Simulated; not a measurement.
# SiSb: one candidate structure

Where does SiSb go from the start given, random cell with space group Imma (No. 74)?

Computed with an electronic-structure code (DFT PBE, scalar-relativistic, plane waves, PAW, unless a step's input says otherwise).

## Step 1: The system as given

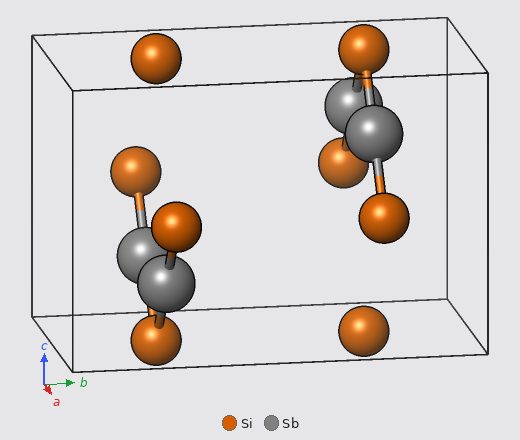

Start, viewed slightly off an axis; silicon orange, antimony grey. Atoms on the faces are drawn again on the opposite ones. The cell drawn here is the conventional one.

Coordinates:

```xyz
4
Lattice="-2.2917 4.1776 2.8737 2.2917 -4.1776 2.8737 2.2917 4.1776 -2.8737" Properties=species:S:1:pos:R:3 pbc="T T T"
Si    2.2917    2.0888    0.0000
Si    0.0000    2.0888    2.8737
Sb   -1.1458    2.0888    1.4369
Sb    1.1458    2.0888    1.4369
```

## Step 2: A loose first relaxation

The input, input.yaml:

```yaml
crystal:
  lattice:
    - [-2.2916701707, 4.1776328188, 2.8737327278]
    - [2.2916701707, -4.1776328188, 2.8737327278]
    - [2.2916701707, 4.1776328188, -2.8737327278]
  atoms:
    - { symbol: Si, position: [0.25, 0.5, 0.75] }
    - { symbol: Si, position: [0.75, 0.5, 0.25] }
    - { symbol: Sb, position: [0.5, 0.0, 0.0] }
    - { symbol: Sb, position: [0.5, 0.5, 0.5] }
basis:
  ecutwfc: 420
kpoints:
  mp_grid: { grid: [6, 6, 6] }
hamiltonian:
  xc: pbe
scf:
  occupations: { method: gaussian, width: 0.1 }
  lower_state_search: "off"
output:
  forces: true
  stress: true
  eigenvalues: true
relax:
  adjacent_minimum: "off"
  f_tol: 0.04
  max_steps: 70
  cell: { stress_tol: 0.4 }
```

On the command line:

```sh
$ dft run input.yaml --threads 1 --pin off --max-ram 2560MiB --backend cpu --events-out ev --progress --plain --runs-dir out
```

Log:

```text
Warning: RAYON_NUM_THREADS=1 ignored (pool sized by the plan → 1); use --threads N
Engine: dft, aarch64-unknown-linux-gnu
Pseudopotentials: kind: paw
Pseudopotential: Si, paw, valence charge 4, recommended cutoff 420 eV (normal), Si.paw
Pseudopotential: Sb, paw, valence charge 15, recommended cutoff 420 eV (normal), Sb.paw
Functional definition: PBE
  parameter kappa = 0.804
  parameter beta = 0.06672455060314922
  exchange = pbe_x(kappa = kappa, mu = beta*pi^2/3)
  correlation = pbe_c(beta = beta)
Crystal: 4 atoms, lattice volume = 110.050 Å³
Basis set: ecut = 420 eV, 2155 PW (Γ), exchange–correlation on 80×80×80 points (8 copies of the dense FFT grid, shifted against one another)
Bands: 23, of which v1, the nominal top of the filled ones, is band 19 counted from 1 (18 counted from 0)
Symmetry: 8 space group operations
Space group: Imma (ITA 74), of the structure as read, at distance tolerance 4.8e-5 Å
k-points: 46 of 216
Non-local potential: Si, projectors of the file, l = 0: 2, l = 1: 2, l = 2: 2
Non-local potential: Sb, projectors of the file, l = 0: 2, l = 1: 2, l = 2: 2, l = 3: 2
PAW form: soft (Blöchl's): semilocal exchange-correlation on the pseudo side does not see the compensation charge
PAW one-centre angular grid: Si, 110 points (default); XC on 64 Gauss nodes
PAW one-centre angular grid: Sb, 590 points (default); XC on 64 Gauss nodes
Initial density: superposition of atomic densities (neutral atoms: chi_scale 0, normalization atom), corrected by the library's trained network
Initial wavefunctions: pseudopotential atomic-orbital guess
Functional: x = pbe(κ = 0.804, μ = 0.2195149727645171), c = pbe(β = 0.06672455060314922)
SCF iter   1: F=—  HF=-14209.700238 eV  |F-HF|=—  |Δ(HF+E_count)|=         —  Δρ=1.21e-2  dr2=2.40e-1  ethr=1.77e-3  ⟨swp⟩=9.4  Hψ=7193  notcnv=0
preconditioner: auto → LDOS  [metal: Δε(μ)=0.052 eV  Ē_g=7.470 eV  σ=0.100 eV  W_gap=0.28  n_scr=16 (ndim 8)  ℏωp=13.7 eV  f_vac=0.034  D(μ)=2.22/eV (n_scr^D=14)  β→1.0]
SCF iter   2: F=—  HF=-14209.658825 eV  |F-HF|=—  |Δ(HF+E_count)|=   4.14e-2  Δρ=6.95e-3  dr2=9.02e-2  ethr=6.32e-4  ⟨swp⟩=3.1  Hψ=2131  notcnv=0  defer=8
SCF iter   3: F=—  HF=-14209.640888 eV  |F-HF|=—  |Δ(HF+E_count)|=   1.79e-2  Δρ=1.17e-3  dr2=2.98e-3  ethr=2.37e-4  ⟨swp⟩=2.3  Hψ=1517  notcnv=0  defer=8
SCF iter   4: F=—  HF=-14209.641792 eV  |F-HF|=—  |Δ(HF+E_count)|=   9.03e-4  Δρ=4.32e-4  dr2=4.17e-4  ethr=7.85e-6  ⟨swp⟩=2.4  Hψ=1519  notcnv=0  defer=8
SCF iter   5: F=—  HF=-14209.641931 eV  |F-HF|=—  |Δ(HF+E_count)|=   1.39e-4  Δρ=1.57e-4  dr2=5.06e-5  ethr=1.10e-6  ⟨swp⟩=2.1  Hψ=1504  notcnv=0  defer=8
SCF iter   6: F=—  HF=-14209.641935 eV  |F-HF|=—  |Δ(HF+E_count)|=   3.67e-6  Δρ=3.12e-5  dr2=2.37e-6  ethr=1.33e-7  ⟨swp⟩=2.1  Hψ=1489  notcnv=0  defer=8
SCF iter   7: F=—  HF=-14209.641935 eV  |F-HF|=—  |Δ(HF+E_count)|=   5.02e-7  Δρ=9.58e-6  dr2=1.20e-7  ethr=6.25e-9  ⟨swp⟩=2.4  Hψ=1658  notcnv=0  defer=8
SCF iter   8: F=-14209.641935 eV  HF=-14209.641935 eV  |F-HF|=8.33e-9  |Δ(HF+E_count)|=   7.27e-8  Δρ=3.97e-6  dr2=1.66e-8  ethr=2.63e-10  ⟨swp⟩=10.0  Hψ=5856  notcnv=0
SCF 1 converged in 8 iterations: F = -14209.641935 eV  dr2 = 1.66e-8
relax step   1: F+E_penalty+E_count = -14209.64193541 eV  Δ(F+E_penalty+E_count) = +0.000e0 eV  max|allowed force component| = 3.684e1 eV/Å  Δτ_max = 0.0000 Å  P = +108.148 GPa  Ω = 110.050 Å³  (8 SCF iters, dr2 threshold 1.00e-7 eV, accepted)
[... from here on, the SCF cycles and remarks between the steps are left out ...]
relax step   2: F+E_penalty+E_count = -14224.62812782 eV  Δ(F+E_penalty+E_count) = -1.499e1 eV  max|allowed force component| = 1.730e1 eV/Å  Δτ_max = 0.1937 Å  P = +57.523 GPa  Ω = 116.225 Å³  energy of the carried Pulay correction = -3.058e-3 eV  (7 SCF iters, dr2 threshold 4.00e-7 eV, accepted)
relax step   3: F+E_penalty+E_count = -14231.61269197 eV  Δ(F+E_penalty+E_count) = -6.985e0 eV  max|allowed force component| = 7.405e0 eV/Å  Δτ_max = 0.1145 Å  P = +27.128 GPa  Ω = 127.144 Å³  energy of the carried Pulay correction = -8.075e-3 eV  (7 SCF iters, dr2 threshold 4.00e-7 eV, accepted)
relax step   4: F+E_penalty+E_count = -14234.35238427 eV  Δ(F+E_penalty+E_count) = -2.740e0 eV  max|allowed force component| = 3.384e0 eV/Å  Δτ_max = 0.1058 Å  P = +12.938 GPa  Ω = 134.710 Å³  energy of the carried Pulay correction = -1.129e-2 eV  (7 SCF iters, dr2 threshold 4.00e-7 eV, accepted)
relax step   5: F+E_penalty+E_count = -14235.53665933 eV  Δ(F+E_penalty+E_count) = -1.184e0 eV  max|allowed force component| = 1.598e0 eV/Å  Δτ_max = 0.0968 Å  P = +5.018 GPa  Ω = 139.758 Å³  energy of the carried Pulay correction = -1.333e-2 eV  (6 SCF iters, dr2 threshold 4.00e-7 eV, accepted)
relax step   6: F+E_penalty+E_count = -14236.09576574 eV  Δ(F+E_penalty+E_count) = -5.591e-1 eV  max|allowed force component| = 8.078e-1 eV/Å  Δτ_max = 0.1643 Å  P = +0.822 GPa  Ω = 131.801 Å³  energy of the carried Pulay correction = -1.008e-2 eV  (6 SCF iters, dr2 threshold 4.00e-7 eV, accepted)
relax step   7: F+E_penalty+E_count = -14236.38329470 eV  Δ(F+E_penalty+E_count) = -2.875e-1 eV  max|allowed force component| = 6.464e-1 eV/Å  Δτ_max = 0.1049 Å  P = -0.823 GPa  Ω = 123.770 Å³  energy of the carried Pulay correction = -6.574e-3 eV  (6 SCF iters, dr2 threshold 4.00e-7 eV, accepted)
relax step   8: F+E_penalty+E_count = -14236.69221945 eV  Δ(F+E_penalty+E_count) = -3.089e-1 eV  max|allowed force component| = 6.045e-1 eV/Å  Δτ_max = 0.0708 Å  P = -1.606 GPa  Ω = 116.156 Å³  energy of the carried Pulay correction = -3.024e-3 eV  (6 SCF iters, dr2 threshold 4.00e-7 eV, accepted)
relax step   9: F+E_penalty+E_count = -14237.03462336 eV  Δ(F+E_penalty+E_count) = -3.424e-1 eV  max|allowed force component| = 5.962e-1 eV/Å  Δτ_max = 0.0549 Å  P = -1.939 GPa  Ω = 108.947 Å³  energy of the carried Pulay correction = +5.640e-4 eV  (5 SCF iters, dr2 threshold 4.00e-7 eV, accepted)
relax step  10: F+E_penalty+E_count = -14237.41388893 eV  Δ(F+E_penalty+E_count) = -3.793e-1 eV  max|allowed force component| = 5.195e-1 eV/Å  Δτ_max = 0.0598 Å  P = -1.975 GPa  Ω = 102.263 Å³  energy of the carried Pulay correction = +4.109e-3 eV  (6 SCF iters, dr2 threshold 4.00e-7 eV, accepted)
relax step  11: F+E_penalty+E_count = -14237.78258009 eV  Δ(F+E_penalty+E_count) = -3.687e-1 eV  max|allowed force component| = 5.388e-1 eV/Å  Δτ_max = 0.0837 Å  P = -1.190 GPa  Ω = 94.904 Å³  energy of the carried Pulay correction = +8.280e-3 eV  (6 SCF iters, dr2 threshold 4.00e-7 eV, accepted)
relax step  12: F+E_penalty+E_count = -14238.02650322 eV  Δ(F+E_penalty+E_count) = -2.439e-1 eV  max|allowed force component| = 2.606e-1 eV/Å  Δτ_max = 0.1223 Å  P = +0.201 GPa  Ω = 88.474 Å³  energy of the carried Pulay correction = +1.218e-2 eV  (6 SCF iters, dr2 threshold 4.00e-7 eV, accepted)
relax step  13: F+E_penalty+E_count = -14238.09778105 eV  Δ(F+E_penalty+E_count) = -7.128e-2 eV  max|allowed force component| = 1.021e-1 eV/Å  Δτ_max = 0.2000 Å  P = +0.863 GPa  Ω = 85.452 Å³  energy of the carried Pulay correction = +1.410e-2 eV  (6 SCF iters, dr2 threshold 4.00e-7 eV, accepted)
relax step  14: F+E_penalty+E_count = -14238.09884110 eV  Δ(F+E_penalty+E_count) = -1.060e-3 eV  max|allowed force component| = 5.996e-2 eV/Å  Δτ_max = 0.0198 Å  P = -0.332 GPa  Ω = 86.196 Å³  energy of the carried Pulay correction = +1.362e-2 eV  (4 SCF iters, dr2 threshold 4.00e-7 eV, accepted)
relax step  15: F+E_penalty+E_count = -14238.10569512 eV  Δ(F+E_penalty+E_count) = -6.854e-3 eV  max|allowed force component| = 1.678e-3 eV/Å  Δτ_max = 0.0468 Å  P = +0.057 GPa  Ω = 86.631 Å³  energy of the carried Pulay correction = +1.334e-2 eV  (5 SCF iters, dr2 threshold 4.00e-7 eV, accepted)
relax step  16: F+E_penalty+E_count = -14238.20131772 eV  Δ(F+E_penalty+E_count) = -9.562e-2 eV  max|allowed force component| = 1.706e-3 eV/Å  Δτ_max = 0.0000 Å  P = +1.481 GPa  Ω = 86.631 Å³  stress off target by 4.30e0 GPa  SCF on the basis re-selected at this cell (its energy is not comparable with the rows above)  (6 SCF iters)
relax step  17: F+E_penalty+E_count = -14238.25438029 eV  Δ(F+E_penalty+E_count) = -5.306e-2 eV  max|allowed force component| = 1.681e-3 eV/Å  Δτ_max = 0.0023 Å  P = +1.272 GPa  Ω = 85.662 Å³  energy of the carried Pulay correction = +2.106e-4 eV  (5 SCF iters, dr2 threshold 4.00e-7 eV, accepted)
relax step  18: F+E_penalty+E_count = -14238.28534443 eV  Δ(F+E_penalty+E_count) = -3.096e-2 eV  max|allowed force component| = 3.015e-2 eV/Å  Δτ_max = 0.0153 Å  P = +2.405 GPa  Ω = 83.517 Å³  energy of the carried Pulay correction = +6.799e-4 eV  (5 SCF iters, dr2 threshold 4.00e-7 eV, accepted)
relax step  19: F+E_penalty+E_count = -14238.31601208 eV  Δ(F+E_penalty+E_count) = -3.067e-2 eV  max|allowed force component| = 3.329e-2 eV/Å  Δτ_max = 0.0292 Å  P = -0.082 GPa  Ω = 86.705 Å³  energy of the carried Pulay correction = -6.970e-6 eV  (5 SCF iters, dr2 threshold 4.00e-7 eV, accepted)
relax step  20: F+E_penalty+E_count = -14238.32285324 eV  Δ(F+E_penalty+E_count) = -6.841e-3 eV  max|allowed force component| = 1.292e-2 eV/Å  Δτ_max = 0.0205 Å  P = -0.060 GPa  Ω = 86.583 Å³  energy of the carried Pulay correction = +1.970e-5 eV  (4 SCF iters, dr2 threshold 4.00e-7 eV, accepted)
relax step  21: F+E_penalty+E_count = -14238.33493036 eV  Δ(F+E_penalty+E_count) = -1.208e-2 eV  max|allowed force component| = 2.707e-2 eV/Å  Δτ_max = 0.0155 Å  P = -0.172 GPa  Ω = 86.430 Å³  energy of the carried Pulay correction = +5.398e-5 eV  (5 SCF iters, dr2 threshold 4.00e-7 eV, accepted)
relax step  22: F+E_penalty+E_count = -14238.35040797 eV  Δ(F+E_penalty+E_count) = -1.548e-2 eV  max|allowed force component| = 1.611e-2 eV/Å  Δτ_max = 0.0033 Å  P = +0.245 GPa  Ω = 85.652 Å³  energy of the carried Pulay correction = +2.233e-4 eV  (5 SCF iters, dr2 threshold 4.00e-7 eV, accepted)
relax step  23: F+E_penalty+E_count = -14238.36404775 eV  Δ(F+E_penalty+E_count) = -1.364e-2 eV  max|allowed force component| = 1.661e-2 eV/Å  Δτ_max = 0.0003 Å  P = +0.415 GPa  Ω = 85.061 Å³  energy of the carried Pulay correction = +3.560e-4 eV  (5 SCF iters, dr2 threshold 4.00e-7 eV, accepted)
relax step  24: F+E_penalty+E_count = -14238.36472930 eV  Δ(F+E_penalty+E_count) = -6.815e-4 eV  max|allowed force component| = 8.187e-3 eV/Å  Δτ_max = 0.0031 Å  P = -0.077 GPa  Ω = 85.610 Å³  energy of the carried Pulay correction = +2.365e-4 eV  (4 SCF iters, dr2 threshold 4.00e-7 eV, accepted)
relax step  25: F+E_penalty+E_count = -14238.37187410 eV  Δ(F+E_penalty+E_count) = -7.145e-3 eV  max|allowed force component| = 8.153e-3 eV/Å  Δτ_max = 0.0000 Å  P = +0.075 GPa  Ω = 85.610 Å³  stress off target by 7.19e-1 GPa  SCF on the basis re-selected at this cell (its energy is not comparable with the rows above)  (5 SCF iters)
relax step  26: F+E_penalty+E_count = -14238.37533005 eV  Δ(F+E_penalty+E_count) = -3.456e-3 eV  max|allowed force component| = 3.882e-6 eV/Å  Δτ_max = 0.0033 Å  P = +0.087 GPa  Ω = 85.748 Å³  energy of the carried Pulay correction = -3.076e-5 eV  (4 SCF iters, dr2 threshold 4.00e-7 eV, accepted)
relax step  27: F+E_penalty+E_count = -14238.37537084 eV  Δ(F+E_penalty+E_count) = -4.079e-5 eV  max|allowed force component| = 7.897e-6 eV/Å  Δτ_max = 0.0000 Å  P = +0.087 GPa  Ω = 85.748 Å³  stress off target by 2.21e-1 GPa  SCF on the basis re-selected at this cell (its energy is not comparable with the rows above)  (3 SCF iters)
basis re-selected at this cell: Δ(F+E_penalty+E_count) = -4.079e-5 eV, ΔP = -0.000 GPa vs the last step (what re-selecting the basis moved, of the pressure what is left beyond the Pulay correction that the steps carried, after the strain that the cell walked since its last selection, with what the two solves' SCF thresholds leave and, on support functions, any second-order correction that the steps lacked; it is no measure of the basis error at this ecutwfc). This SCF's stress stands 2.21e-1 GPa from its target on what of the cell is left free (relax.cell.stress_tol is 4.00e-1 GPa) and its largest allowed force component is 7.90e-6 eV/Å (relax.f_tol is 4.00e-2 eV/Å): within both
SCF converged after 3 iterations
Free energy (F): -14238.375371 eV
Harris-Foulkes:  -14238.375371 eV  (|F-HF|=5.20e-10)
Internal energy: -14238.358155 eV  (E = F + TS)
E sigma→0 (E₀):  -14238.366763 eV
Entropy (-TS):   -0.017216 eV (-4.304 meV/atom)
Fermi energy:    10.826288 eV
--- Per-component energies (eV) ---
  E_band       = -268.376633
  E_kinetic    = 490.043109
  E_local      = -3213.631678  (includes V_loc(G=0)·N_el)
  E_nonlocal   = 775.985835
  E_hartree    = 1478.083894
  E_xc         = -387.173997
  E_vxc        = -285.742011  (∫ρ·V_xc dr)
  E_paw        = -10174.012496  (= ΣΔE_a)
  E_vpaw       = -991.200330  (= ΣTr[D̂ρ^β])
  E_aug_tail   = 0.000012  (compensation charges beyond the density's cutoff)
  E_ewald      = -3207.652833
  E_smearing   = -0.017216  (= −TS)
  E_closure    = 0.000000  (closes the sum)
  Σ components = -14238.375371   (vs F -14238.375371, Δ=0.00e0)
--- Forces (eV/Å), atoms counted from 1 ---
  atom   1  Si    -0.00000000     0.00000000     0.00000790
  atom   2  Si     0.00000000    -0.00000000    -0.00000790
  atom   3  Sb     0.00000000    -0.00000000     0.00000000
  atom   4  Sb     0.00000000    -0.00000000     0.00000000
  max |Σ_I F_I| component: 5.05e-29 eV/Å
--- Stress (GPa, compression-positive) ---
        0.221495       0.000000       0.000000
        0.000000       0.096215       0.000000
        0.000000       0.000000      -0.055837
  P = ⅓ Tr σ = 0.0873 GPa (0.873 kbar)
--- Band table (eV; the first three rows and the last of 46) ---
  k-point 0: bands = ["-18.4683", "-18.4480", "-18.4442", "-18.4392", "-18.4305", "-18.4146", "-18.4083", "-18.4063", "-18.3872", "-18.3829", "-2.3273", "3.6045", "5.2682", "7.5913", "7.7933", "7.9372", "8.0783", "8.4910", "8.7356", "8.7489", "8.9394", "9.7629", "9.8662"]
  k-point 1: bands = ["-18.4630", "-18.4436", "-18.4421", "-18.4370", "-18.4289", "-18.4164", "-18.4102", "-18.4079", "-18.3927", "-18.3872", "-2.0938", "2.8447", "4.9480", "6.9049", "7.4014", "7.5909", "7.7961", "8.3713", "9.2003", "9.5224", "9.8669", "10.4405", "11.1440"]
  k-point 2: bands = ["-18.4483", "-18.4364", "-18.4317", "-18.4311", "-18.4245", "-18.4216", "-18.4156", "-18.4123", "-18.4077", "-18.3991", "-1.3980", "1.2468", "4.8112", "5.8247", "7.2450", "7.2968", "7.7363", "8.2538", "8.8971", "11.0822", "11.5160", "12.9689", "13.3968"]
  k-point 45: bands = ["-18.4459", "-18.4457", "-18.4335", "-18.4325", "-18.4245", "-18.4240", "-18.4201", "-18.4124", "-18.4035", "-18.3840", "0.2611", "1.5422", "1.6060", "4.2675", "4.8082", "5.2312", "11.6900", "12.1692", "12.1808", "12.3986", "12.6405", "12.9896", "13.2307"]
--- Relaxed structure (24 steps of the walk, 24 accepted, 3 SCFs on fresh bases) ---
  F+E_penalty+E_count = -14238.37537084 eV   max|allowed force component| = 7.897e-6 eV/Å   (the final SCF, on the basis selected at the relaxed cell)
  cell:  # Å, volume = 85.7480 Å³
    - [-3.439556039064963, 2.6246142393055147, 2.374629920725073]
    - [3.439556039064963, -2.6246142393055147, 2.374629920725073]
    - [3.439556039064963, 2.6246142393055147, -2.374629920725073]
  atoms:
    - { symbol: Si, position: [-7.104696616577755e-7, 0.24999928953033823, 0.75] }
    - { symbol: Si, position: [1.0000007104696615, 0.7500007104696615, 0.25] }
    - { symbol: Sb, position: [0.5, 2.7755575615628914e-17, 2.7755575615628914e-17] }
    - { symbol: Sb, position: [0.5, 0.5, 0.5] }
```

It took 2.4 min on 1 thread of Arm Neoverse V2, shared host; peak memory 0.45 GiB.

Step by step:

| step | E - E(step 1) (eV/cell) | largest force component (eV/Å) | pressure (GPa) | volume (Å³) |
| --- | --- | --- | --- | --- |
| 1 | 0.0000 | 36.8401 | 108.15 | 110.05 |
| 2 | -14.9862 | 17.3019 | 57.52 | 116.23 |
| 3 | -21.9708 | 7.4052 | 27.13 | 127.14 |
| 4 | -24.7104 | 3.3839 | 12.94 | 134.71 |
| 5 | -25.8947 | 1.5982 | 5.02 | 139.76 |
| 6 | -26.4538 | 0.8078 | 0.82 | 131.80 |
| 7 | -26.7414 | 0.6464 | -0.82 | 123.77 |
| 8 | -27.0503 | 0.6045 | -1.61 | 116.16 |
| 9 | -27.3927 | 0.5962 | -1.94 | 108.95 |
| 10 | -27.7720 | 0.5195 | -1.97 | 102.26 |
| 11 | -28.1406 | 0.5388 | -1.19 | 94.90 |
| 12 | -28.3846 | 0.2606 | 0.20 | 88.47 |
| 13 | -28.4558 | 0.1021 | 0.86 | 85.45 |
| 14 | -28.4569 | 0.0600 | -0.33 | 86.20 |
| 15 | -28.4638 | 0.0017 | 0.06 | 86.63 |
| 16 | -28.5594 | 0.0017 | 1.48 | 86.63 |
| 17 | -28.6124 | 0.0017 | 1.27 | 85.66 |
| 18 | -28.6434 | 0.0302 | 2.40 | 83.52 |
| 19 | -28.6741 | 0.0333 | -0.08 | 86.71 |
| 20 | -28.6809 | 0.0129 | -0.06 | 86.58 |
| 21 | -28.6930 | 0.0271 | -0.17 | 86.43 |
| 22 | -28.7085 | 0.0161 | 0.24 | 85.65 |
| 23 | -28.7221 | 0.0166 | 0.42 | 85.06 |
| 24 | -28.7228 | 0.0082 | -0.08 | 85.61 |
| 25 | -28.7299 | 0.0082 | 0.07 | 85.61 |
| 26 | -28.7334 | 0.0000 | 0.09 | 85.75 |
| 27 | -28.7334 | 0.0000 | 0.09 | 85.75 |

Step 1 is the start. Steps 16, 25, 27 each repeat the geometry before them on a plane-wave basis chosen anew, so the energy can jump there without any move.

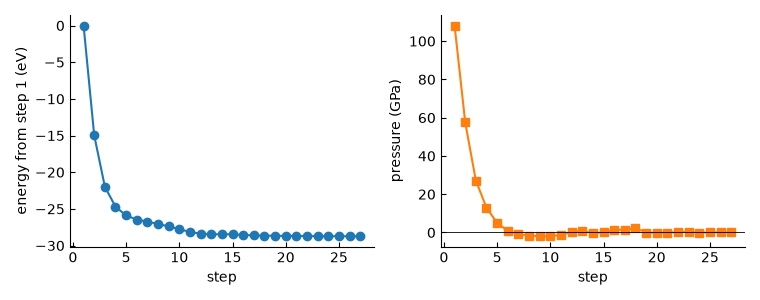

Energy and pressure along the relaxation.

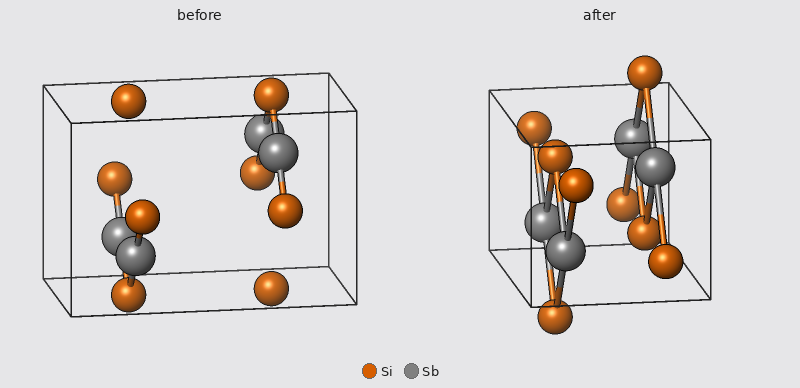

The structure before (left) and after (right) the relaxation, drawn at the same scale.

Lengths and angles in the start's conventional setting:

|  | before | after | change |
| --- | --- | --- | --- |
| a (Å) | 4.583 | 6.879 | +50.1 % |
| b (Å) | 8.355 | 5.249 | -37.2 % |
| c (Å) | 5.747 | 4.749 | -17.4 % |
| volume (Å³/atom) | 27.51 | 21.44 | -22.1 % |
| shortest distance (Å) | 1.838 | 2.932 | +59.5 % |
| space group (0.01 Å) | Imma | Cmmm | changed |

(Part 1 of 2 ends here.)
